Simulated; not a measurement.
# A CdSe/CdS heterostructure: alignment and tunnelling, part 5 of 6

Aim: the band alignment of CdSe/CdS and what a thin layer of the second crystal passes. The lead is CdSe zinc blende(111) and the layer set into it CdS zinc blende(111), on a common net of side 4.292 Å (-2.1 % and +2.2 % against typed lattice constants near PBE's). Layer spacings come from each crystal relaxed along the normal on that net, and the joins take bond lengths estimated from both crystals. The first steps treat the bulk crystals alone. r2SCAN has lattice constants of its own, so the true strain differs. A measured valence offset exists (0.42 eV, CdSe higher) and is compared at the end.

r2SCAN DFT, plane waves, PAW files (the session's first sound run).

So far. Step 9 (Transmission through the layer, stack CdSe 10 / CdS 8 …): At the listed wavevectors the lead's channels close after -0.52 eV and open again at +0.56 eV (grid energies). At +0.76 eV, 0.2 eV over the upper of these grid energies, the mean transmission is 0.92, and at -0.72 eV it is 0.42. In the worse lead the potential repeats within 57 meV, which the program flags as too much for a lead, so a field runs through the lead, as a polar stacking gives, or the lead is short.

## 13. Relaxing the interfaces

This step: r2SCAN DFT, plane waves, PAW files.

The stack is relaxed at a fixed cell, since the spacings at the joins were only estimated. The total length stays as laid. The atoms in the middle of the lead are held.

Contents of input.yaml:

```yaml
crystal:
  lattice:
    - [4.292, 0.0, 0.0]
    - [-2.146, 3.716981033, 0.0]
    - [0.0, 0.0, 31.0545283204]
  atoms:
    - { symbol: Se, position: [0.0, 0.0, 0.0] }
    - { symbol: Cd, position: [0.3333333333, 0.6666666667, 0.0297506505] }
    - { symbol: Se, position: [0.3333333333, 0.6666666667, 0.1150963771] }
    - { symbol: Cd, position: [0.6666666667, 0.3333333333, 0.1448470276] }
    - { symbol: Se, position: [0.6666666667, 0.3333333333, 0.2301927541] }
    - { symbol: Cd, position: [0.0, 0.0, 0.2599434046] }
    - { symbol: Se, position: [0.0, 0.0, 0.3452891312] }
    - { symbol: Cd, position: [0.3333333333, 0.6666666667, 0.3750397817] }
    - { symbol: Se, position: [0.3333333333, 0.6666666667, 0.4603855082] }
    - { symbol: Cd, position: [0.6666666667, 0.3333333333, 0.4901361587] }
    - { symbol: S, position: [0.6666666667, 0.3333333333, 0.5715836183] }
    - { symbol: Cd, position: [0.0, 0.0, 0.595333741] }
    - { symbol: S, position: [0.0, 0.0, 0.6777131469] }
    - { symbol: Cd, position: [0.3333333333, 0.6666666667, 0.7014632697] }
    - { symbol: S, position: [0.3333333333, 0.6666666667, 0.7838426756] }
    - { symbol: Cd, position: [0.6666666667, 0.3333333333, 0.8075927984] }
    - { symbol: S, position: [0.6666666667, 0.3333333333, 0.8899722043] }
    - { symbol: Cd, position: [0.0, 0.0, 0.913722327] }
kpoints:
  mp_grid: { grid: [8, 8, 1] }
scf:
  occupations: { method: fixed }
  max_iter: 120
hamiltonian:
  xc: r2scan
output:
  eigenvalues: false
  forces: true
relax:
  f_tol: 0.03
  max_steps: 40
  constraints: [{ sites: [2, 3, 4, 5, 6, 7] }]
```

Launch:

```console
dft run input.yaml --threads 4 --pin off --max-ram 16384MiB --backend cpu --events-out ev --progress --plain --runs-dir out
```

Numbers of over 12 decimals in the logs are rounded to 6 here.

The log of the run:

```text
settings of this run that can trade accuracy for cost: output.eigenvalues: false. Do not mix this run's numbers with those of runs without the same settings; the input reference describes each key
[...]
Crystal: 18 atoms, lattice volume = 495.422 Å³
Basis set: ecut = 500 eV, 12575 PW (Γ), exchange–correlation on 128×128×960 points (64 copies of the dense FFT grid, shifted against one another)
Bands: 171, of which v1, the nominal top of the filled ones, is band 142 counted from 1 (141 counted from 0)
Symmetry: 6 space group operations
[...]
k-points: 10 of 64 (time reversal used)
[...]
SCF iter   1: F=—  HF=-105441.385262 eV  |F-HF|=—  |Δ(HF+E_count)|=         —  Δρ=5.48e-3  dr2=9.71e-2  dr2_τ=1.37e-1  ethr=1.77e-3  ⟨swp⟩=5.0  Hψ=4827  notcnv=0  defer=264
[...]
SCF iter   6: F=-105441.467969 eV  HF=-105441.467969 eV  |F-HF|=3.41e-7  |Δ(HF+E_count)|=   1.98e-5  Δρ=2.39e-5  dr2=3.03e-6  dr2_τ=1.18e-7  ethr=7.92e-9  ⟨swp⟩=4.0  Hψ=4279  notcnv=0
SCF 1 converged in 6 iterations: F = -105441.467969 eV  dr2 = 3.03e-6
[...]
relax step   1: F+E_penalty+E_count = -105441.46796890 eV  Δ(F+E_penalty+E_count) = +0.000e0 eV  max|allowed force component| = 1.157e-1 eV/Å  Δτ_max = 0.0000 Å  (6 SCF iters, dr2 threshold 2.25e-5 eV, accepted)
[...]
SCF iter   7: F=-105441.469956 eV  HF=-105441.469956 eV  |F-HF|=3.67e-8  |Δ(HF+E_count)|=   3.25e-8  Δρ=3.55e-6  dr2=8.26e-8  dr2_τ=4.76e-9  ethr=3.52e-11  ⟨swp⟩=3.0  Hψ=6573  notcnv=0
SCF 2 converged in 7 iterations: F = -105441.469956 eV  dr2 = 8.26e-8
relax step   2: F+E_penalty+E_count = -105441.46995567 eV  Δ(F+E_penalty+E_count) = -1.987e-3 eV  max|allowed force component| = 7.277e-2 eV/Å  Δτ_max = 0.0332 Å  (7 SCF iters, accepted)
SCF iter   1: F=—  HF=-105441.460311 eV  |F-HF|=—  |Δ(HF+E_count)|=         —  Δρ=4.39e-4  dr2=8.95e-4  dr2_τ=1.97e-2  ethr=3.30e-6  ⟨swp⟩=5.0  Hψ=3497  notcnv=0  defer=270
[...]
SCF iter   6: F=-105441.470605 eV  HF=-105441.470606 eV  |F-HF|=1.85e-8  |Δ(HF+E_count)|=   5.59e-8  Δρ=3.87e-6  dr2=8.65e-8  dr2_τ=1.58e-9  ethr=3.52e-11  ⟨swp⟩=4.0  Hψ=5394  notcnv=0
SCF 3 converged in 6 iterations: F = -105441.470605 eV  dr2 = 8.65e-8
relax step   3: F+E_penalty+E_count = -105441.47060549 eV  Δ(F+E_penalty+E_count) = -6.498e-4 eV  max|allowed force component| = 5.084e-3 eV/Å  Δτ_max = 0.0081 Å  (6 SCF iters, accepted)
[...]
SCF iter   2: F=-105441.470606 eV  HF=-105441.470606 eV  |F-HF|=2.98e-9  |Δ(HF+E_count)|=   2.90e-9  Δρ=2.15e-6  dr2=3.11e-8  dr2_τ=1.03e-9  ethr=3.05e-11  ⟨swp⟩=3.1  Hψ=4485  notcnv=0
SCF 4 converged in 2 iterations: F = -105441.470606 eV  dr2 = 3.11e-8
SCF converged after 2 iterations
Free energy (F): -105441.470606 eV
[...]
Internal energy: -105441.470606 eV  (E = F + TS)
E sigma→0 (E₀):  -105441.470606 eV
Fermi energy:    6.695087 eV
[...]
--- Forces (eV/Å), atoms counted from 1 ---
  atom   1  Se    -0.00000000    -0.00000000    -0.00175791
  atom   2  Cd     0.00000000     0.00000000     0.00204456
  atom   3  Se    -0.00000000    -0.00000000     0.01816782
  atom   4  Cd     0.00000000     0.00000000    -0.03081799
  atom   5  Se    -0.00000000    -0.00000000     0.02975852
  atom   6  Cd     0.00000000     0.00000000    -0.02966026
  atom   7  Se    -0.00000000    -0.00000000     0.03139138
  atom   8  Cd     0.00000000     0.00000000    -0.01965942
  atom   9  Se    -0.00000000    -0.00000000     0.00090686
  atom  10  Cd     0.00000000     0.00000000     0.00238638
  atom  11  S     -0.00000000    -0.00000000    -0.00253978
  atom  12  Cd     0.00000000     0.00000000     0.00010893
  atom  13  S     -0.00000000    -0.00000000    -0.00100417
  atom  14  Cd     0.00000000     0.00000000     0.00091697
  atom  15  S     -0.00000000    -0.00000000    -0.00243390
  atom  16  Cd     0.00000000     0.00000000     0.00202807
  atom  17  S     -0.00000000    -0.00000000     0.00509643
  atom  18  Cd     0.00000000     0.00000000    -0.00489070
  max |Σ_I F_I| component: 4.18e-5 eV/Å
--- Relaxed structure (3 steps of the walk, 3 accepted, 0 SCFs on fresh bases) ---
  F+E_penalty+E_count = -105441.47060549 eV   max|allowed force component| = 5.084e-3 eV/Å
  atoms:
    - { symbol: Se, position: [0, 0, 0.000165073] }
    - { symbol: Cd, position: [0.333333, 0.666667, 0.029656] }
    - { symbol: Se, position: [0.333333, 0.666667, 0.1150963771] }
    - { symbol: Cd, position: [0.666667, 0.333333, 0.1448470276] }
    - { symbol: Se, position: [0.666667, 0.333333, 0.230193] }
    - { symbol: Cd, position: [0.0, 0.0, 0.2599434046] }
    - { symbol: Se, position: [0.0, 0.0, 0.3452891312] }
    - { symbol: Cd, position: [0.333333, 0.666667, 0.3750397817] }
    - { symbol: Se, position: [0.333333, 0.666667, 0.460448] }
    - { symbol: Cd, position: [0.666667, 0.333333, 0.490030] }
    - { symbol: S, position: [0.666667, 0.333333, 0.572062] }
    - { symbol: Cd, position: [3.950641614691949e-19, 0, 0.596071] }
    - { symbol: S, position: [2.787752676368011e-19, 0, 0.678234] }
    - { symbol: Cd, position: [0.333333, 0.666667, 0.702213] }
    - { symbol: S, position: [0.333333, 0.666667, 0.784372] }
    - { symbol: Cd, position: [0.666667, 0.333333, 0.808333] }
    - { symbol: S, position: [0.666667, 0.333333, 0.890502] }
    - { symbol: Cd, position: [4.462988437091979e-19, 0, 0.914556] }
[...]
```

The job ended after 2.4 min (4 threads of Arm Neoverse V1, shared host; peak memory 3 GiB; 9.3 min of CPU time).

The steps of the relaxation:

```
step  energy less that of the first step (eV)  largest force component (eV/Å)
   1                                   0.0000                          0.1157
   2                                  -0.0020                          0.0728
   3                                  -0.0026                          0.0051
```

Forces are held to the 6 operations that the run works with; a distortion that breaks them can't arise in this run.

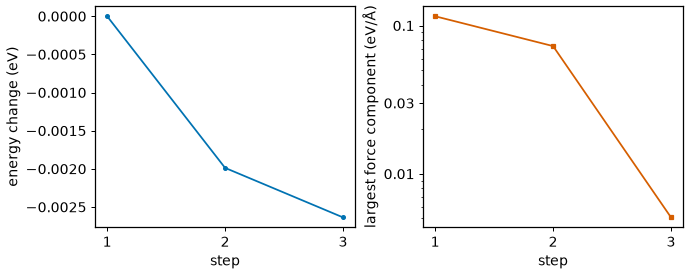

Energy and largest force along the relaxation.

The atoms that moved most (Å):

```
atom     dx     dy     dz  length
Cd18  0.000  0.000  0.026   0.026
Cd14  0.000  0.000  0.023   0.023
Cd16  0.000  0.000  0.023   0.023
Cd12  0.000  0.000  0.023   0.023
 S17  0.000  0.000  0.016   0.016
 S15  0.000  0.000  0.016   0.016
 S13  0.000  0.000  0.016   0.016
 S11  0.000  0.000  0.015   0.015
```

This step gave:

| Quantity | Value |
| --- | --- |
| free energy | -105441.4706 eV |
| Fermi energy | 6.695 eV |

The largest force component on a free atom ends at 0.0051 eV/Å.

## 14. T(E) with relaxed joins, stack CdSe 10 / CdS 8, barrier thickness 13.3 Å

This step: r2SCAN DFT, plane waves, PAW files; ballistic transmission by layer matching, the first crystal as both leads.

T(E) again on the relaxed positions.

Contents of input.yaml:

```yaml
crystal:
  lattice:
    - [4.292, 0.0, 0.0]
    - [-2.146, 3.716981033, 0.0]
    - [0.0, 0.0, 31.0545283204]
  atoms:
    - { symbol: Se, position: [0.0, 0.0, 0.0001650735] }
    - { symbol: Cd, position: [0.3333333333, 0.6666666667, 0.0296560218] }
    - { symbol: Se, position: [0.3333333333, 0.6666666667, 0.1150963771] }
    - { symbol: Cd, position: [0.6666666667, 0.3333333333, 0.1448470276] }
    - { symbol: Se, position: [0.6666666667, 0.3333333333, 0.2301927541] }
    - { symbol: Cd, position: [0.0, 0.0, 0.2599434046] }
    - { symbol: Se, position: [0.0, 0.0, 0.3452891312] }
    - { symbol: Cd, position: [0.3333333333, 0.6666666667, 0.3750397817] }
    - { symbol: Se, position: [0.3333333333, 0.6666666667, 0.460447685] }
    - { symbol: Cd, position: [0.6666666667, 0.3333333333, 0.4900303659] }
    - { symbol: S, position: [0.6666666667, 0.3333333333, 0.5720619078] }
    - { symbol: Cd, position: [0.0, 0.0, 0.5960714472] }
    - { symbol: S, position: [0.0, 0.0, 0.678233706] }
    - { symbol: Cd, position: [0.3333333333, 0.6666666667, 0.7022131682] }
    - { symbol: S, position: [0.3333333333, 0.6666666667, 0.7843719067] }
    - { symbol: Cd, position: [0.6666666667, 0.3333333333, 0.8083333545] }
    - { symbol: S, position: [0.6666666667, 0.3333333333, 0.8905015284] }
    - { symbol: Cd, position: [0.0, 0.0, 0.9145557041] }
kpoints:
  mp_grid: { grid: [8, 8, 1] }
scf:
  occupations: { method: fermi_dirac, width: 0.02585 }
  max_iter: 120
hamiltonian:
  xc: r2scan
output:
  eigenvalues: true
  transmission:
    leads: [[4, 6]]
    kpoints: [[0.0, 0.0]]
    e_range: [-2.02, 2.48]
    de: 0.06
  write_potential: true
  write_density: true
  volumetric_format: npy
checkpoint:
  write: relaxed.run
  compress: false
  write_wavefunctions: false
```

The log of the run:

```text
[...]
Crystal: 18 atoms, lattice volume = 495.422 Å³
Basis set: ecut = 500 eV, 12575 PW (Γ), exchange–correlation on 128×128×960 points (64 copies of the dense FFT grid, shifted against one another)
Bands: 171, of which v1, the nominal top of the filled ones, is band 142 counted from 1 (141 counted from 0)
Symmetry: 6 space group operations
[...]
k-points: 10 of 64 (time reversal used)
[...]
SCF iter   1: F=—  HF=-105441.387431 eV  |F-HF|=—  |Δ(HF+E_count)|=         —  Δρ=5.48e-3  dr2=9.39e-2  dr2_τ=1.37e-1  ethr=1.77e-3  ⟨swp⟩=6.0  Hψ=6036  notcnv=0  defer=24
[...]
SCF iter   8: F=-105441.470606 eV  HF=-105441.470606 eV  |F-HF|=5.66e-9  |Δ(HF+E_count)|=   1.65e-7  Δρ=1.50e-6  dr2=2.31e-8  dr2_τ=8.76e-10  ethr=3.52e-11  ⟨swp⟩=9.5  Hψ=7094  notcnv=0
SCF 1 converged in 8 iterations: F = -105441.470606 eV  dr2 = 2.31e-8
[...]
transmission: 5 of 42 steps passed
transmission: 13 of 42 steps passed
[...]
transmission: 42 of 42 steps passed
SCF converged after 8 iterations
Free energy (F): -105441.470606 eV
[...]
Internal energy: -105441.470606 eV  (E = F + TS)
E sigma→0 (E₀):  -105441.470606 eV
Fermi energy:    7.211886 eV
[...]
--- Band table (eV; the first three rows and the last of 10) ---
  k-point 0: bands = [... 138 lower, 6.5490, 6.5490, 6.6951, 6.6951, 7.7097, 8.4405, 8.4474, 9.1747, ... 25 higher]
  k-point 1: bands = [... 138 lower, 6.2440, 6.4248, 6.4413, 6.5800, 8.5136, 8.9289, 9.0476, 9.6586, ... 25 higher]
  k-point 2: bands = [... 138 lower, 6.0009, 6.1307, 6.1741, 6.3052, 9.4221, 9.5243, 9.9800, 10.1448, ... 25 higher]
  k-point 9: bands = [... 138 lower, 5.3008, 5.3739, 5.4721, 5.5280, 10.8199, 10.8956, 10.9857, 11.1416, ... 25 higher]
--- Transmission ---
  basis      : 163 plane waves across, 42 finite elements along
  points     : 1, as listed
[...]
channels       : 0.000000e0 a spin
[...]
slowest decay  : 0.0804 /Å at (0.0000, 0.0000)
  junction   : crystal 0 to crystal 0, 8.94 to 36.42 Å
    transmission   : 0.000000e0 a spin
[...]
```

Elapsed: 75 s, on 4 threads; peak memory 3.2 GiB; 4.9 min of CPU time.

This step gave:

* Fermi energy: 7.212 eV
* potential step in the lower lead: 50 meV

One spin. Table of transmission, mean over the listed wavevectors by energy, zero at the Fermi level:

```
energy (eV)  transmission, mean over the listed wavevectors
    -2.0200                                           0.994
    -1.7800                                           1.000
    -1.4800                                           0.983
    -1.2400                                           0.925
    -1.1200                                            1.65
    -1.0000                                           0.823
    -0.7600                                           0.565
    -0.5200                                          3.8e-5
    -0.2200                                               0
     0.0200                                               0
     0.2600                                               0
     0.5000                                               0
     0.7400                                           0.968
     0.9800                                           0.995
     1.1600                                           1.000
     1.2200                                           1.000
     1.5200                                           0.975
     1.7600                                           0.963
     2.0000                                           0.836
     2.2400                                         0.00481
```

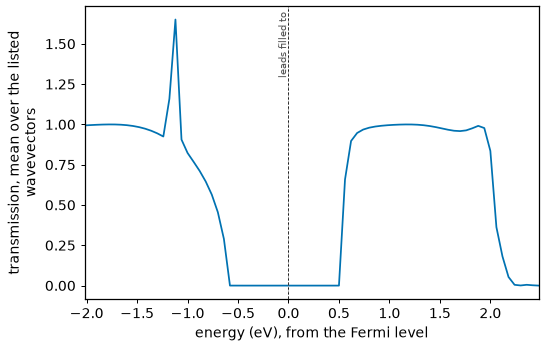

Transmission, mean over the listed wavevectors against energy.

At the listed wavevectors the lead's channels close after -0.52 eV and open again at +0.56 eV (grid energies). At +0.76 eV, 0.2 eV over the upper of these grid energies, the mean transmission is 0.97, and at -0.72 eV it is 0.49. In the worse lead the potential repeats within 50 meV, which the program flags as too much for a lead, so a field runs through the lead, as a polar stacking gives, or the lead is short.

## 15. Band offsets on the relaxed joins

This step: Band offsets by the line-up of averaged potentials, r2SCAN DFT, plane waves, PAW files.

The spacings at the joins set the interface dipole, so the alignment is repeated on the relaxed stack.

Contents of align.yaml:

```yaml
offset:
  left: { bulk: { run: CdSe.run }, window: [5.023, 10.94], period: 3.5743 }
  right: { bulk: { run: CdS.run }, window: [21.361, 25.796], period: 3.2958 }
  interface: { run: relaxed.run, axis: 3 }
```

Launch:

```console
dft align-bands align.yaml -- --threads 4 --pin off
```

The log of the run:

```text
valence offset -0.337 eV, conduction offset -0.061 eV (right less left)
[...]
line-up -0.6194 eV
[...]
```

Run time: 0.09 s. Hardware: 4 threads.

This step gave:

| Quantity | Value |
| --- | --- |
| valence-band offset | -0.3374 eV |
| conduction-band offset | -0.06081 eV |
| line-up of the mean potentials | -0.6194 eV |
| climb of the potential across the left window | -0.07522 eV |
| climb of the potential across the right window | 0.06497 eV |

The valence offset is -0.34 eV. The program warns that the averaged potential varies by up to 0.075 eV inside a window, over its limit of 0.03 eV, so these middles are not quite bulk-like. The climbs have opposite signs, a built-in field, so the offset depends on where the windows lie. By hand: the valence edge lies +0.386 eV from the mean potential in the first crystal and +0.668 eV in the second, and the means differ by -0.619 eV across the join, so the offset is (+0.668) − (+0.386) + (-0.619) = -0.337 eV.

[end of part 5 of 6]

[Logs are printed without paths, hosts, clocks, repeated set-up lines and the standing remarks that a program may print on its own settings, such as how far it seeks lower states.]

[Hosts, paths, dates, database ids (printed as entryN), source tags and the programs' standing remarks are cut or masked in the printed files.]
